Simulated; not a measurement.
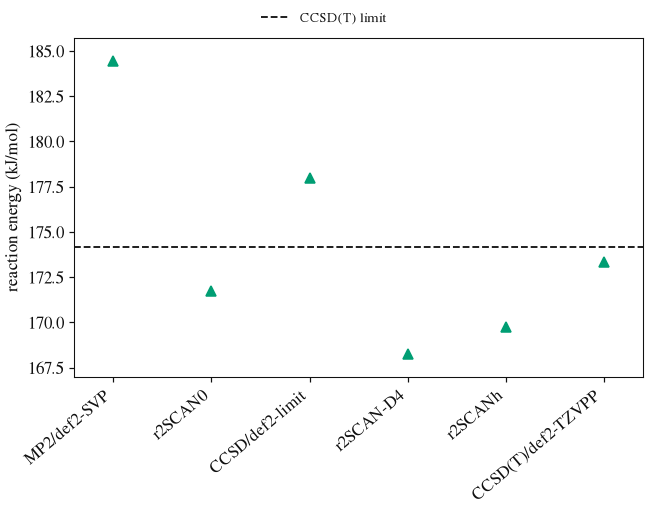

Electronic reaction energy of CH₄AlFO₂ ([OH][AlH][O]CF) + C₂H₆Se (CC[SeH]) → CH₅AlOSe ([OH][AlH][CH2][SeH]) + C₂H₅FO (COCF) (SMILES in brackets) at several levels (functionals in def2-TZVPP unless a basis is named), isolated molecules at PBE0-D4 triple-zeta geometries, minima by their frequencies, no zero-point or thermal terms. The line is frozen-core CCSD(T) at the basis limit (MP2 extrapolated from triple and quadruple zeta, plus CCSD(T) less MP2 in a smaller set). No dispersion term is added to r2SCAN0 and r2SCANh. The distance of MP2/def2-SVP and CCSD(T)/def2-TZVPP to the limit includes basis error.

Which level comes closest to the line (CCSD(T) limit), and which misses most?

Answer. Closest CCSD(T)/def2-TZVPP (173.4 kJ/mol), against 174.2 kJ/mol; farthest MP2/def2-SVP (184.4 kJ/mol).

Give the values.

Answer.
```csv
level,kJ/mol,less CCSD(T) limit
MP2/def2-SVP,184.4,10.2
r2SCAN0,171.7,−2.5
CCSD/def2-limit,178.0,3.8
r2SCAN-D4,168.3,−5.9
r2SCANh,169.8,−4.4
CCSD(T)/def2-TZVPP,173.4,−0.8
CCSD(T) limit,174.2,0.0
```

Note: no scalar relativity up to krypton; outer-core shells are correlated without core-valence functions, which makes the correlated values less sure; one conformer of each flexible molecule.
